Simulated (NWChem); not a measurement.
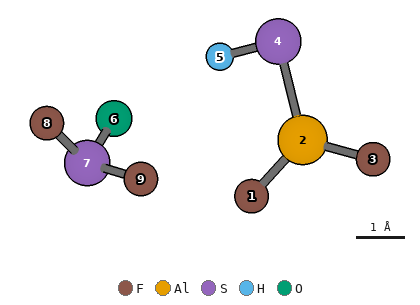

*The input geometry (ball-and-stick view, seen at a tilt; atoms are numbered from 1 in the order of the input). Sticks mark near contacts.*

Bond lengths as drawn: Al–F 1.64 Å, Al–S 2.15 Å, F–S 1.59 Å, H–S 1.35 Å and O–S 1.42 Å.

## AlHS2OF4: single-point calculation

System: AlHS2OF4.
Method: HF/def2-SVPD, RHF (NWChem 7.3.0).

## Input file
```
start job
title "AlF4HOS2"
memory stack 880 mb heap 220 mb global 1100 mb
geometry units angstroms noautosym nocenter noautoz
  F      0.882200     0.402640     1.503760
  Al     0.330300    -0.449960     0.219260
  F      0.810600    -2.000860     0.022860
  S     -1.013400     0.440440    -1.207740
  H     -1.009700     1.607740    -0.538140
  O     -2.229250     3.651190     2.467090
  S     -0.883650     4.005710     2.744670
  F     -0.417550     4.960680     1.564770
  F      0.013630     2.798920     2.234770
end
basis spherical bse
  F library def2-SVPD
  Al library def2-SVPD
  S library def2-SVPD
  H library def2-SVPD
  O library def2-SVPD
end
scf
  singlet
  rhf
  thresh 1e-08
  maxiter 80
  print low
end
task scf energy
```

Run on 1 thread of Intel Xeon (Granite Rapids), 16 GiB of memory available, shared host.

Run as:
```bash
nwchem job.nw > job.out
```

## What the program printed
```
Northwest Computational Chemistry Package (NWChem) 7.3.0
             --------------------------------------------------------

           Job information
           ---------------

    nwchem branch   = 7.3.0
    use scalapack   = T
    input           = job.nw
    prefix          = job.
    data base       = ./job.db
    status          = startup
    nproc           =        1

           Memory information
           ------------------

    heap     =     28835834 doubles =      220.0 Mbytes
    stack    =    115343359 doubles =      880.0 Mbytes
    global   =    144179200 doubles =     1100.0 Mbytes (distinct from heap & stack)
    total    =    288358393 doubles =     2200.0 Mbytes
    verify   = yes
    hardfail = no

           Directory information
           ---------------------

  0 permanent = .
  0 scratch   = .

                                NWChem Input Module
                                -------------------

                                     AlF4HOS2
                                     --------

 Scaling coordinates for geometry "geometry" by  1.889725989
 (inverse scale =  0.529177249)

                             Geometry "geometry" -> ""
                             -------------------------

 Output coordinates in angstroms (scale by  1.889725989 to convert to a.u.)

  No.       Tag          Charge          X              Y              Z
 ---- ---------------- ---------- -------------- -------------- --------------
    1 F                    9.0000     0.88220000     0.40264000     1.50376000
    2 Al                  13.0000     0.33030000    -0.44996000     0.21926000
    3 F                    9.0000     0.81060000    -2.00086000     0.02286000
    4 S                   16.0000    -1.01340000     0.44044000    -1.20774000
    5 H                    1.0000    -1.00970000     1.60774000    -0.53814000
    6 O                    8.0000    -2.22925000     3.65119000     2.46709000
    7 S                   16.0000    -0.88365000     4.00571000     2.74467000
    8 F                    9.0000    -0.41755000     4.96068000     1.56477000
    9 F                    9.0000     0.01363000     2.79892000     2.23477000

      Atomic Mass
      -----------

      F                 18.998400
      Al                26.981540
      S                 31.972070
      H                  1.007825
      O                 15.994910

 Effective nuclear repulsion energy (a.u.)     611.3175292747

            Nuclear Dipole moment (a.u.)
            ----------------------------
        X                 Y               Z
 ---------------- ---------------- ----------------
   -62.9329398854   286.4042252128   178.7213644932

            XYZ format geometry
            -------------------
     9
 geometry
 F                     0.88220000     0.40264000     1.50376000
 Al                    0.33030000    -0.44996000     0.21926000
 F                     0.81060000    -2.00086000     0.02286000
 S                    -1.01340000     0.44044000    -1.20774000
 H                    -1.00970000     1.60774000    -0.53814000
 O                    -2.22925000     3.65119000     2.46709000
 S                    -0.88365000     4.00571000     2.74467000
 F                    -0.41755000     4.96068000     1.56477000
 F                     0.01363000     2.79892000     2.23477000

 ==============================================================================
                                internuclear distances
 ------------------------------------------------------------------------------
       center one      |      center two      | atomic units |  angstroms
 ------------------------------------------------------------------------------
    2 Al               |   1 F                |     3.09446  |     1.63752
    3 F                |   2 Al               |     3.09047  |     1.63541
    4 S                |   2 Al               |     4.06826  |     2.15283
    5 H                |   4 S                |     2.54305  |     1.34572
    7 S                |   6 O                |     2.68140  |     1.41893
    8 F                |   7 S                |     3.00067  |     1.58789
    9 F                |   7 S                |     3.00071  |     1.58791
 ------------------------------------------------------------------------------
                         number of included internuclear distances:          7
 ==============================================================================

 ==============================================================================
                                 internuclear angles
 ------------------------------------------------------------------------------
        center 1       |       center 2       |       center 3       |  degrees
 ------------------------------------------------------------------------------
    1 F                |   2 Al               |   3 F                |   119.27
    1 F                |   2 Al               |   4 S                |   121.00
    3 F                |   2 Al               |   4 S                |   119.73
    2 Al               |   4 S                |   5 H                |    91.56
    6 O                |   7 S                |   8 F                |   106.46
    6 O                |   7 S                |   9 F                |   106.45
    8 F                |   7 S                |   9 F                |    93.01
 ------------------------------------------------------------------------------
                            number of included internuclear angles:          7
 ==============================================================================

                      Basis "ao basis" -> "" (spherical)
                      -----
  [basis functions not shown]

 Summary of "ao basis" -> "" (spherical)
 ------------------------------------------------------------------------------
       Tag                 Description            Shells   Functions and Types
 ---------------- ------------------------------  ------  ---------------------
 F                         def2-SVPD                 9       23   4s3p2d
 Al                        def2-SVPD                10       24   5s3p2d
 S                         def2-SVPD                11       27   5s4p2d
 H                         def2-SVPD                 4        8   2s2p
 O                         def2-SVPD                 9       23   4s3p2d

                                 NWChem SCF Module
                                 -----------------

                                     AlF4HOS2

  ao basis        = "ao basis"
  functions       =   201
  atoms           =     9
  closed shells   =    45
  open shells     =     0
  charge          =   0.00
  wavefunction    = RHF
  input vectors   = atomic
  output vectors  = ./job.movecs
  use symmetry    = F
  symmetry adapt  = F

 Forming initial guess at       0.1s

 Starting SCF solution at       1.0s

       Final RHF  results
       ------------------

         Total SCF energy =  -1509.642422169824
      One-electron energy =  -3314.007013155609
      Two-electron energy =   1193.047061711070
 Nuclear repulsion energy =    611.317529274714

        Time for solution =     90.6s

 Task  times  cpu:       91.6s     wall:       91.6s
 Total times  cpu:       91.6s     wall:       91.6s
```

## Summary

- outcome: converged
- total energy: −1509.642422 hartree
- basis functions: 201
- wall time: 92 s
- peak memory: 0.1 GiB
